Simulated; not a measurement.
# Molecular dynamics, with input and output: C₃H₇AlFNO (part 5 of 5)

C₃H₇AlFNO; RKS PBE/STO-3G. It belongs to a series of runs on one base structure; here: dynamics from the highest image of the converged band.

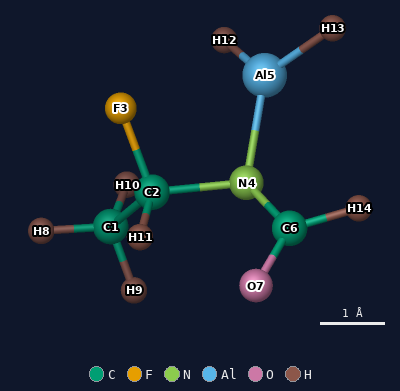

Figure 1. The geometry at step 178 of the log (ball-and-stick view, seen at a tilt; atoms are numbered from 1 in the order of the input).

### Trajectory as extended XYZ, continued
```
14
Properties=species:S:1:pos:R:3:forces:R:3 step=152 time_fs=76.0 energy=-15856.32137 temperature=72.3
C    -0.3861   -1.2310    1.4161   -0.4247   0.3049   0.3745
C     0.1889   -0.8670    0.0181    0.7653   0.6483  -0.4005
F     1.6450   -0.8149    0.1062   -0.7520   0.6900  -0.1488
N    -0.2400    0.5193   -0.4672    0.8579   0.4753   0.2823
Al    1.0407    1.7451    0.0774   -0.3137  -1.1783   0.1234
C    -0.8908    0.4936   -1.7717    0.0488  -0.2718   0.6262
O    -1.2871   -0.5808   -2.2981   -0.2242  -0.3151  -0.5543
H    -0.0096   -2.2217    1.7271   -0.1765  -0.1427   0.0246
H    -1.4996   -1.2246    1.3512    0.3532  -0.2165   0.1227
H    -0.0772   -0.4869    2.1859   -0.0488  -0.1315  -0.2738
H    -0.1260   -1.6051   -0.7771   -0.1726   0.0145  -0.0089
H     1.5457    1.6539    1.5020   -0.0825  -0.0073  -0.1029
H     1.3854    2.8666   -0.8571   -0.0207   0.1020  -0.1972
H    -1.0795    1.5326   -2.1842    0.1905   0.0283   0.1328
14
Properties=species:S:1:pos:R:3:forces:R:3 step=156 time_fs=78.0 energy=-15856.31919 temperature=70.9
C    -0.3815   -1.2319    1.4128   -0.1597   0.2036   0.2218
C     0.1874   -0.8628    0.0198    0.8180   0.5052  -0.5161
F     1.6457   -0.8072    0.1087   -0.7765   0.7431  -0.1836
N    -0.2440    0.5204   -0.4633    0.7313   0.4062   0.1201
Al    1.0401    1.7363    0.0768   -0.3030  -1.2960   0.1407
C    -0.8876    0.4945   -1.7768   -0.0098  -0.1052   0.7808
O    -1.2892   -0.5792   -2.2976   -0.2102  -0.3551  -0.6125
H    -0.0100   -2.2179    1.7306   -0.0856  -0.2510   0.0309
H    -1.4789   -1.2254    1.3452   -0.2628  -0.2388   0.0894
H    -0.0851   -0.4882    2.1698    0.1120   0.1518   0.0841
H    -0.1311   -1.6085   -0.7687   -0.1049   0.0819  -0.0259
H     1.5397    1.6798    1.4921   -0.0323  -0.0737   0.1584
H     1.4105    2.8366   -0.8498    0.0348   0.3312  -0.4426
H    -1.0870    1.5387   -2.1829    0.2487  -0.1033   0.1544
14
Properties=species:S:1:pos:R:3:forces:R:3 step=159 time_fs=79.5 energy=-15856.32558 temperature=75.1
C    -0.3784   -1.2321    1.4108    0.0082  -0.0110   0.1742
C     0.1879   -0.8587    0.0201    0.7179   0.3449  -0.5363
F     1.6451   -0.8004    0.1104   -0.7234   0.7772  -0.2102
N    -0.2456    0.5220   -0.4601    0.5990   0.3005  -0.0177
Al    1.0393    1.7285    0.0764   -0.1724  -1.1259   0.0261
C    -0.8852    0.4949   -1.7790   -0.0468  -0.1236   0.8702
O    -1.2911   -0.5786   -2.2982   -0.1658  -0.2918  -0.5893
H    -0.0127   -2.2210    1.7339   -0.0430  -0.1383  -0.0118
H    -1.4683   -1.2319    1.3430   -0.5731  -0.2063   0.0567
H    -0.0886   -0.4862    2.1589    0.1828   0.2824   0.2974
H    -0.1377   -1.6092   -0.7631   -0.0300   0.1390  -0.0405
H     1.5342    1.6975    1.4881   -0.0129  -0.1098   0.2912
H     1.4301    2.8218   -0.8547    0.0085   0.2719  -0.4240
H    -1.0865    1.5410   -2.1782    0.2508  -0.1092   0.1140
14
Properties=species:S:1:pos:R:3:forces:R:3 step=163 time_fs=81.5 energy=-15856.35762 temperature=95.6
C    -0.3743   -1.2324    1.4087   -0.2532  -0.0652   0.3780
C     0.1905   -0.8522    0.0189    0.4357   0.1411  -0.4368
F     1.6431   -0.7899    0.1122   -0.5576   0.8190  -0.2423
N    -0.2464    0.5247   -0.4560    0.3887   0.1045  -0.1995
Al    1.0381    1.7167    0.0759    0.1874  -0.6298  -0.1407
C    -0.8822    0.4951   -1.7794   -0.0898  -0.3227   0.9295
O    -1.2939   -0.5783   -2.3003   -0.0673  -0.1034  -0.4766
H    -0.0176   -2.2289    1.7377    0.0144   0.0988  -0.0809
H    -1.4719   -1.2471    1.3421   -0.2710  -0.1035   0.0488
H    -0.0875   -0.4749    2.1538    0.1024   0.0853   0.2225
H    -0.1472   -1.6053   -0.7571    0.0665   0.1634  -0.0995
H     1.5264    1.7174    1.4921   -0.0468  -0.1389   0.2644
H     1.4560    2.8099   -0.8744   -0.1115  -0.0497  -0.1672
H    -1.0777    1.5408   -2.1684    0.2020   0.0012   0.0004
14
Properties=species:S:1:pos:R:3:forces:R:3 step=167 time_fs=83.5 energy=-15856.37720 temperature=108.3
C    -0.3712   -1.2328    1.4078   -0.7279   0.1522   0.6170
C     0.1946   -0.8452    0.0163    0.0509  -0.0071  -0.2092
F     1.6400   -0.7778    0.1135   -0.3097   0.8607  -0.2622
N    -0.2461    0.5278   -0.4524    0.1596  -0.1250  -0.3505
Al    1.0372    1.7040    0.0752    0.6244  -0.1166  -0.1377
C    -0.8795    0.4942   -1.7769   -0.1430  -0.5121   0.8648
O    -1.2969   -0.5783   -2.3034    0.0516   0.1342  -0.3030
H    -0.0218   -2.2335    1.7386    0.1130   0.1898  -0.0944
H    -1.4849   -1.2662    1.3430    0.3477   0.0393   0.0573
H    -0.0829   -0.4610    2.1565   -0.0708  -0.2945  -0.0563
H    -0.1543   -1.5955   -0.7550    0.1319   0.1106  -0.1866
H     1.5166    1.7320    1.5057   -0.1294  -0.1555   0.0432
H     1.4777    2.7961   -0.9005   -0.2313  -0.3684   0.1243
H    -1.0612    1.5407   -2.1587    0.1329   0.0923  -0.1068
14
Properties=species:S:1:pos:R:3:forces:R:3 step=170 time_fs=85.0 energy=-15856.38919 temperature=116.1
C    -0.3702   -1.2328    1.4084   -0.8152   0.2628   0.5752
C     0.1978   -0.8400    0.0139   -0.2600  -0.0946  -0.0089
F     1.6372   -0.7676    0.1142   -0.0997   0.8950  -0.2635
N    -0.2456    0.5299   -0.4503   -0.0103  -0.2944  -0.4263
Al    1.0370    1.6944    0.0746    0.8861   0.1183  -0.0109
C    -0.8777    0.4925   -1.7731   -0.1946  -0.5069   0.7109
O    -1.2991   -0.5781   -2.3063    0.1344   0.2906  -0.1597
H    -0.0224   -2.2324    1.7369    0.1986   0.1286  -0.0635
H    -1.4876   -1.2799    1.3451    0.4944   0.1302   0.0462
H    -0.0807   -0.4568    2.1580   -0.1407  -0.4051  -0.1339
H    -0.1564   -1.5852   -0.7579    0.1590   0.0481  -0.2247
H     1.5062    1.7391    1.5175   -0.1834  -0.1622  -0.1385
H     1.4885    2.7773   -0.9176   -0.2597  -0.4603   0.2343
H    -1.0453    1.5426   -2.1537    0.0911   0.0499  -0.1367
14
Properties=species:S:1:pos:R:3:forces:R:3 step=174 time_fs=87.0 energy=-15856.42634 temperature=139.9
C    -0.3711   -1.2322    1.4106   -0.4032   0.1211   0.1845
C     0.2012   -0.8333    0.0108   -0.6461  -0.2111   0.2042
F     1.6334   -0.7524    0.1146    0.1693   0.9495  -0.2426
N    -0.2449    0.5319   -0.4486   -0.2167  -0.4831  -0.4609
Al    1.0380    1.6816    0.0738    1.0480   0.1435   0.2345
C    -0.8760    0.4889   -1.7663   -0.2577  -0.3005   0.3956
O    -1.3017   -0.5772   -2.3104    0.2159   0.4146   0.0176
H    -0.0162   -2.2272    1.7328    0.2623   0.0001  -0.0148
H    -1.4765   -1.2936    1.3493    0.0827   0.1743   0.0036
H    -0.0822   -0.4639    2.1562   -0.0941  -0.1834   0.0550
H    -0.1539   -1.5701   -0.7692    0.1745  -0.0151  -0.1830
H     1.4862    1.7431    1.5283   -0.1989  -0.1567  -0.2537
H     1.4944    2.7375   -0.9330   -0.1830  -0.3326   0.1692
H    -1.0212    1.5462   -2.1516    0.0470  -0.1205  -0.1093
14
Properties=species:S:1:pos:R:3:forces:R:3 step=178 time_fs=89.0 energy=-15856.45943 temperature=161.3
C    -0.3732   -1.2312    1.4135    0.2269  -0.2319  -0.2709
C     0.2026   -0.8273    0.0082   -0.9245  -0.3176   0.3042
F     1.6299   -0.7352    0.1145    0.3841   1.0182  -0.1974
N    -0.2449    0.5327   -0.4481   -0.3861  -0.6004  -0.4125
Al    1.0404    1.6690    0.0733    0.9942  -0.1134   0.4421
C    -0.8750    0.4843   -1.7581   -0.2827  -0.0464   0.0422
O    -1.3038   -0.5753   -2.3145    0.2520   0.4135   0.1553
H    -0.0005   -2.2217    1.7279    0.2027  -0.0334  -0.0059
H    -1.4628   -1.3010    1.3537   -0.5051   0.1242  -0.0363
H    -0.0871   -0.4775    2.1569    0.0206   0.1927   0.3275
H    -0.1448   -1.5554   -0.7871    0.1626  -0.0463  -0.0420
H     1.4588    1.7412    1.5301   -0.1376  -0.1257  -0.1550
H     1.4937    2.6855   -0.9426   -0.0026  -0.0017  -0.0869
H    -0.9953    1.5453   -2.1536   -0.0045  -0.2319  -0.0644
14
Properties=species:S:1:pos:R:3:forces:R:3 step=181 time_fs=90.5 energy=-15856.48124 temperature=175.4
C    -0.3745   -1.2309    1.4151    0.3858  -0.3640  -0.3756
C     0.2017   -0.8234    0.0069   -1.0151  -0.3610   0.3205
F     1.6278   -0.7210    0.1141    0.4882   1.0796  -0.1527
N    -0.2455    0.5322   -0.4485   -0.4859  -0.6314  -0.3256
Al    1.0431    1.6595    0.0733    0.8851  -0.3674   0.4849
C    -0.8749    0.4807   -1.7519   -0.2717   0.0744  -0.1989
O    -1.3050   -0.5732   -2.3174    0.2462   0.3311   0.2226
H     0.0165   -2.2183    1.7241    0.0842   0.0015  -0.0195
H    -1.4634   -1.3034    1.3562   -0.5116   0.0655  -0.0328
H    -0.0906   -0.4840    2.1648    0.0383   0.2721   0.3056
H    -0.1339   -1.5455   -0.8019    0.1255  -0.0727   0.0814
H     1.4347    1.7366    1.5274   -0.0594  -0.0846   0.0261
H     1.4927    2.6457   -0.9513    0.1411   0.2429  -0.2834
H    -0.9759    1.5392   -2.1568   -0.0506  -0.1859  -0.0526
14
Properties=species:S:1:pos:R:3:forces:R:3 step=185 time_fs=92.5 energy=-15856.51299 temperature=195.8
C    -0.3752   -1.2315    1.4164    0.0966  -0.2133  -0.1554
C     0.1978   -0.8193    0.0061   -0.9502  -0.3467   0.3162
F     1.6258   -0.7001    0.1134    0.5302   1.1690  -0.0871
N    -0.2475    0.5300   -0.4498   -0.5858  -0.5954  -0.1602
Al    1.0479    1.6464    0.0739    0.8011  -0.5705   0.3202
C    -0.8755    0.4762   -1.7442   -0.2333   0.1467  -0.4712
O    -1.3061   -0.5698   -2.3207    0.1950   0.1330   0.2577
H     0.0415   -2.2136    1.7183   -0.0950   0.0314  -0.0263
H    -1.4788   -1.3044    1.3586    0.0874  -0.0017   0.0095
H    -0.0944   -0.4845    2.1840   -0.0531   0.0373  -0.0750
H    -0.1155   -1.5350   -0.8186    0.0369  -0.1396   0.2014
H     1.4009    1.7278    1.5254    0.0378  -0.0161   0.2618
H     1.4963    2.6010   -0.9725    0.2389   0.3509  -0.3288
H    -0.9519    1.5256   -2.1629   -0.1066   0.0149  -0.0626
14
Properties=species:S:1:pos:R:3:forces:R:3 step=189 time_fs=94.5 energy=-15856.54138 temperature=214.2
C    -0.3755   -1.2327    1.4172   -0.1562   0.0097   0.0779
C     0.1908   -0.8163    0.0063   -0.7046  -0.2765   0.3160
F     1.6249   -0.6768    0.1125    0.4539   1.2536  -0.0230
N    -0.2512    0.5261   -0.4514   -0.6542  -0.4807   0.0296
Al    1.0538    1.6324    0.0750    0.8727  -0.5486   0.0236
C    -0.8768    0.4721   -1.7379   -0.1900   0.2545  -0.7169
O    -1.3067   -0.5661   -2.3234    0.1015  -0.1243   0.2302
H     0.0629   -2.2079    1.7116   -0.2163  -0.0111  -0.0001
H    -1.4914   -1.3056    1.3613    0.5455  -0.0712   0.0349
H    -0.1002   -0.4836    2.2004   -0.1175  -0.1837  -0.4165
H    -0.0956   -1.5299   -0.8278   -0.0687  -0.2262   0.2456
H     1.3683    1.7184    1.5328    0.0789   0.0486   0.2966
H     1.5086    2.5688   -1.0052    0.1922   0.1640  -0.0514
H    -0.9318    1.5124   -2.1714   -0.1371   0.1919  -0.0464
14
Properties=species:S:1:pos:R:3:forces:R:3 step=193 time_fs=96.5 energy=-15856.58773 temperature=244.0
C    -0.3763   -1.2339    1.4181    0.0534  -0.0203  -0.0068
C     0.1816   -0.8141    0.0075   -0.3629  -0.2178   0.3026
F     1.6249   -0.6510    0.1116    0.2799   1.3158   0.0318
N    -0.2566    0.5210   -0.4531   -0.6986  -0.3066   0.2023
Al    1.0610    1.6177    0.0761    1.0133  -0.4797  -0.1355
C    -0.8787    0.4689   -1.7340   -0.1491   0.4942  -0.9524
O    -1.3070   -0.5627   -2.3256   -0.0159  -0.3789   0.1502
H     0.0764   -2.2028    1.7050   -0.2468  -0.0895   0.0461
H    -1.4854   -1.3095    1.3651    0.3034  -0.1489   0.0092
H    -0.1100   -0.4886    2.2023   -0.0400  -0.0662  -0.3437
H    -0.0784   -1.5333   -0.8277   -0.1451  -0.2715   0.2436
H     1.3386    1.7108    1.5507    0.0640   0.0933   0.0791
H     1.5281    2.5426   -1.0395    0.0864  -0.1102   0.3320
H    -0.9170    1.5061   -2.1814   -0.1420   0.1861   0.0415
14
Properties=species:S:1:pos:R:3:forces:R:3 step=196 time_fs=98.0 energy=-15856.62912 temperature=270.7
C    -0.3768   -1.2349    1.4187    0.4035  -0.2034  -0.2281
C     0.1738   -0.8130    0.0091   -0.1018  -0.2123   0.2576
F     1.6252   -0.6299    0.1109    0.1139   1.3377   0.0638
N    -0.2619    0.5166   -0.4539   -0.7198  -0.1527   0.2976
Al    1.0673    1.6062    0.0768    1.0681  -0.5235  -0.0920
C    -0.8805    0.4675   -1.7331   -0.1170   0.6879  -1.0829
O    -1.3073   -0.5607   -2.3270   -0.1028  -0.5268   0.0688
H     0.0804   -2.2010    1.7011   -0.2149  -0.1311   0.0810
H    -1.4729   -1.3160    1.3683   -0.1865  -0.1927  -0.0322
H    -0.1184   -0.4942    2.1950    0.0785   0.1883  -0.0624
H    -0.0688   -1.5425   -0.8216   -0.1629  -0.2456   0.2339
H     1.3179    1.7073    1.5666    0.0435   0.1134  -0.1501
H     1.5451    2.5208   -1.0579    0.0367  -0.2337   0.5175
H    -0.9094    1.5059   -2.1880   -0.1386   0.0945   0.1273
14
Properties=species:S:1:pos:R:3:forces:R:3 step=200 time_fs=100.0 energy=-15856.70169 temperature=317.6
C    -0.3763   -1.2368    1.4190    0.5680  -0.3799  -0.3666
C     0.1633   -0.8121    0.0118    0.1959  -0.2474   0.1437
F     1.6259   -0.5994    0.1102   -0.1074   1.3227   0.0930
N    -0.2708    0.5103   -0.4544   -0.7363   0.0620   0.3593
Al    1.0770    1.5901    0.0777    0.9935  -0.7739   0.1166
C    -0.8832    0.4675   -1.7348   -0.0723   0.7748  -1.1096
O    -1.3080   -0.5591   -2.3287   -0.1938  -0.6206  -0.0457
H     0.0789   -2.2029    1.6987   -0.1189  -0.1318   0.1164
H    -1.4634   -1.3310    1.3713   -0.5232  -0.1734  -0.0711
H    -0.1269   -0.4947    2.1842    0.1658   0.3776   0.2221
H    -0.0615   -1.5627   -0.8056   -0.1308  -0.1351   0.2028
H     1.2918    1.7066    1.5822    0.0362   0.1309  -0.3593
H     1.5692    2.4842   -1.0653    0.0591  -0.2115   0.5123
H    -0.9039    1.5086   -2.1924   -0.1357   0.0057   0.1862
```

This output came from the following input.

### Input file
```yaml
crystal:
  periodic: [false, false, false]
  atoms:
    - { symbol: C, position_ang: [-0.416338, -1.204781, 1.411668] }
    - { symbol: C, position_ang: [0.231279, -0.882944, 0.01392] }
    - { symbol: F, position_ang: [1.65051, -0.911306, 0.105078] }
    - { symbol: "N", position_ang: [-0.122237, 0.500994, -0.489483] }
    - { symbol: Al, position_ang: [0.985165, 1.802936, 0.072052] }
    - { symbol: C, position_ang: [-0.858326, 0.482044, -1.737186] }
    - { symbol: O, position_ang: [-1.317268, -0.561311, -2.287116] }
    - { symbol: H, position_ang: [-0.139913, -2.226738, 1.732885] }
    - { symbol: H, position_ang: [-1.51728, -1.142831, 1.329308] }
    - { symbol: H, position_ang: [-0.070098, -0.484026, 2.176203] }
    - { symbol: H, position_ang: [-0.161768, -1.599722, -0.771564] }
    - { symbol: H, position_ang: [1.706712, 1.609741, 1.38107] }
    - { symbol: H, position_ang: [0.995405, 3.052092, -0.772832] }
    - { symbol: H, position_ang: [-0.978742, 1.536353, -2.135303] }
basis:
  gaussian: { orbitals: STO-3G }
hamiltonian:
  xc: pbe
md:
  timestep: 0.5
  n_steps: 200
  ensemble: nve
  temperature: 100.0
  initial_velocities: maxwell_boltzmann
  seed: 7875
```

Run as:
```bash
dft run input.yaml --threads 1 --pin off --max-ram 2048MiB --backend cpu --events-out ev --progress --plain --runs-dir out
```

### Key numbers

```tsv
quantity	value
outcome	finished
mean temperature over the second half	111 K
trajectory	200 steps, 100 fs
ensemble	nve
temperature in the input	100.0 K
time step	0.5 fs
potential energy (last step)	−15856.7017 eV
mean-field energy (last step)	−15856.7017 eV
largest force (length of the vector) (last step)	1.355 eV/Å
hardware	1 thread of Arm Neoverse V1, 24 GiB of memory available, shared host
wall time	12 min
peak memory	0.1 GiB
```

So short a trajectory is not equilibrated.
